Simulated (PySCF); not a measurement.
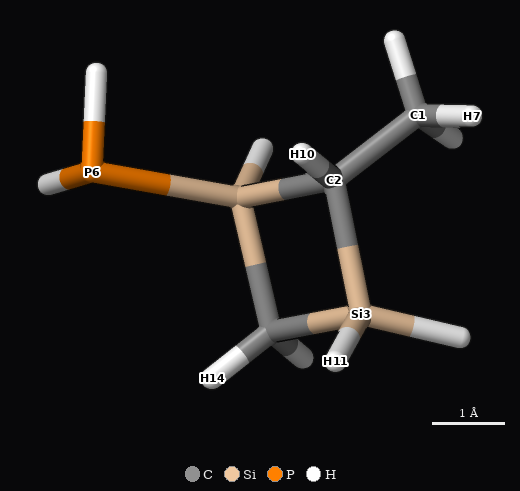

Figure 1. The structure (stick view, seen at a tilt; atoms are numbered from 1 in the order of the input). Bond lengths as drawn: C–C 1.52 Å, C–H 1.09 Å, C–Si 1.92 to 1.93 Å, H–P 1.38 Å, H–Si 1.46 to 1.47 Å and P–Si 2.24 Å.

## C3H11PSi2: excited-state calculation

The run: excited-state calculation of C3H11PSi2. Method and program: TDDFT PBE0/def2-SVPD, vertical, gas phase, core orbitals frozen in the response (PySCF 2.14.0).

The geometry comes from this level: GFN2-xTB.

**Output**
```
coarse grid: 14952 points
cycle   1  E = -1040.2049364794  dE =  3.093e-01  |g| = 4.754e-01  |ddm| = 5.115e+00
cycle   2  E = -1040.1554695552  dE =  4.947e-02  |g| = 6.248e-01  |ddm| = 1.532e+00
cycle   3  E = -1040.2667463301  dE = -1.113e-01  |g| = 5.250e-02  |ddm| = 9.183e-01
cycle   4  E = -1040.2674266369  dE = -6.803e-04  |g| = 2.482e-02  |ddm| = 1.407e-01
cycle   5  E = -1040.2676004955  dE = -1.739e-04  |g| = 4.636e-03  |ddm| = 4.530e-02
cycle   6  E = -1040.2676062433  dE = -5.748e-06  |g| = 1.543e-03  |ddm| = 1.028e-02
final grid: 128496 points
cycle   7  E = -1040.3932665873  dE = -2.315e-05  |g| = 7.552e-03  |ddm| = 8.363e-02
cycle   8  E = -1040.3932536720  dE =  1.292e-05  |g| = 1.012e-02  |ddm| = 2.259e-02
cycle   9  E = -1040.3932825663  dE = -2.889e-05  |g| = 5.956e-04  |ddm| = 1.313e-02
cycle  10  E = -1040.3932826626  dE = -9.634e-08  |g| = 1.568e-04  |ddm| = 1.275e-03
cycle  11  E = -1040.3932826688  dE = -6.128e-09  |g| = 4.280e-05  |ddm| = 3.427e-04
cycle  12  E = -1040.3932826693  dE = -5.330e-10  |g| = 1.349e-05  |ddm| = 1.078e-04
```

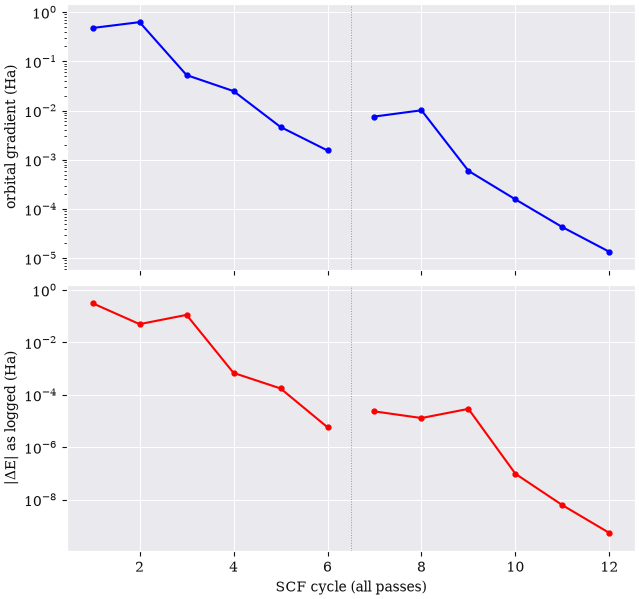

Figure 2. Convergence of the self-consistent field: orbital gradient and size of the energy change against the SCF cycle. The dotted line marks the change from a coarse to the final integration grid. The first 6 cycles use a coarse grid, the final grid takes over at cycle 7, and the field converges after 12 cycles in all.

```
converged SCF energy = -1040.3932826693

Static polarisability (au): isotropic 115.205, principal 99.313 108.939 137.363

Singlet excitations
state   eV       nm        f      main configurations
  1   5.8076    213.5   0.00381   H->L 0.90
  2   6.1591    201.3   0.00219   H-1->L 0.88
  3   6.4718    191.6   0.02112   H->L+1 0.56, H-1->L+1 0.24, H->L+2 0.09
  4   6.6267    187.1   0.00599   H->L+2 0.74, H->L+1 0.20
  5   6.6431    186.6   0.00198   H-2->L 0.97
  6   6.7788    182.9   0.02168   H-1->L+1 0.52, H->L+3 0.21

Triplet excitations (Tamm-Dancoff, eV): 5.5309 5.5845
```

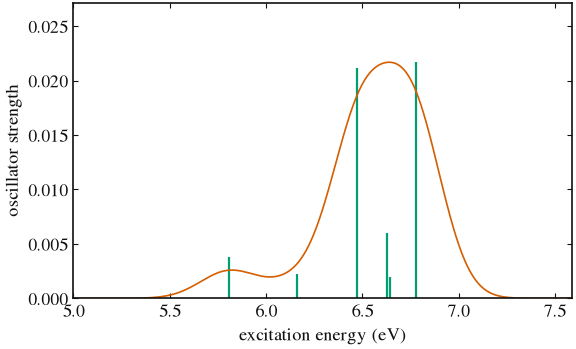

Figure 3. Computed excitations as sticks (degenerate states added up, dark ones marked on the axis), with a Gaussian envelope of 0.35 eV full width at half maximum, scaled to the tallest. Of the 6 states the lowest lies at 5.81 eV (f = 0.004); the strongest line is at 6.78 eV, or 183 nm (f = 0.022).

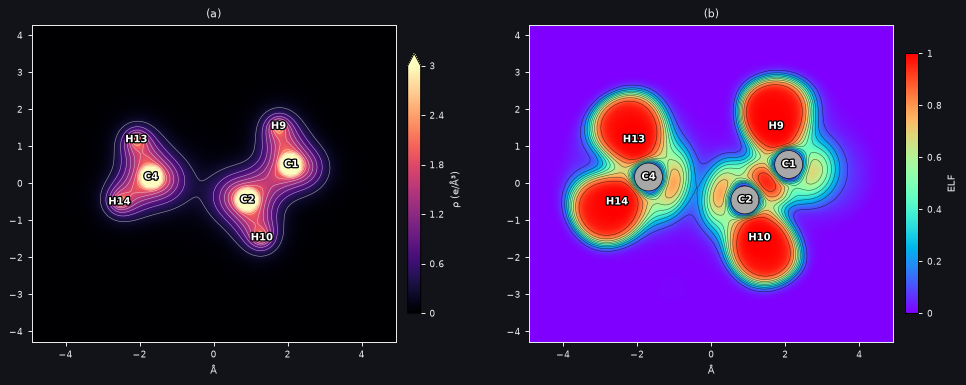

Figure 4. (a) total electron density; (b) ELF on the plane of atoms H13, C4 and H14. Grey discs, where drawn, cover atomic cores.

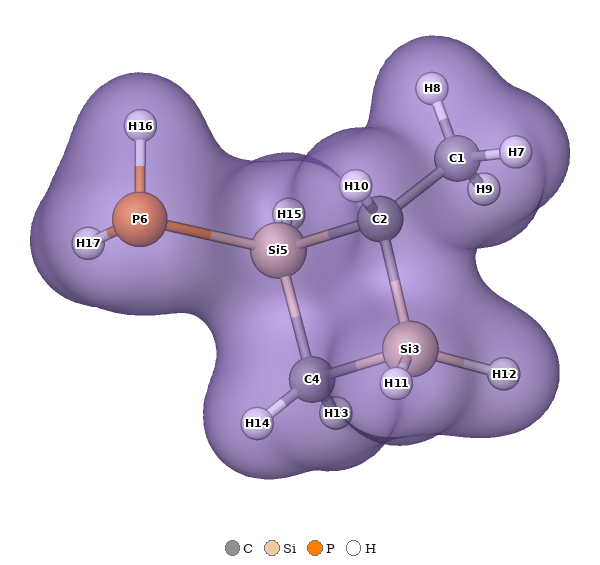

Figure 5. Isosurface of the electron density at 0.1 e/Å³ (purple), seen at a tilt. At this value the surface is in one piece. On the grid the lowest density along these lines, outside the cores, is 1.6 e/Å³ (C–C, 1.52 Å), 0.72 e/Å³ (C–Si, 1.92 Å), 0.63 e/Å³ (Si–P, 2.24 Å) and 1.8 e/Å³ (C–H, 1.09 Å).

This output came from the following input.

**Input file**
```
{"job": {"kind": "uv", "xc": "PBE0", "basis": "def2-SVPD", "nstates": 6, "ntriplets": 2}, "charge": 0, "multiplicity": 1}
C     -1.864056     1.075604     0.431262
C     -0.845684     0.291569    -0.385294
Si    -0.876952    -1.620534    -0.158818
C      0.918504    -1.514956     0.504523
Si     0.983066     0.382745     0.222267
P      2.367894     0.914776    -1.462577
H     -2.877980     0.863396     0.094066
H     -1.696466     2.148402     0.342806
H     -1.797341     0.809955     1.484090
H     -0.947797     0.588804    -1.431766
H     -1.029231    -2.378245    -1.399489
H     -1.848370    -2.069016     0.839830
H      1.026970    -1.817127     1.542018
H      1.647625    -2.084078    -0.065884
H      1.181908     1.173673     1.449772
H      2.154928     2.277289    -1.352136
H      3.495985     0.969772    -0.664580
```

The first line tells a small driver script what to run in PySCF; the rest is the geometry in Å.

Run as:
```bash
OMP_NUM_THREADS=1 python <driver script> task.json out
```

**Key numbers**

| quantity | value |
| --- | --- |
| outcome | converged |
| total energy | −1040.393283 hartree |
| HOMO | −7.32 eV |
| LUMO | −0.22 eV |
| dipole moment | 0.74 D |
| mean polarisability | 115.21 a.u. |
| lowest singlet excitation | 5.81 eV |
| hardware | 1 CPU thread, shared host |
| wall time | 70 s |
| peak memory | 0.91 GiB |

Hardware: one thread of Arm Neoverse N1. The machine was shared with other jobs.
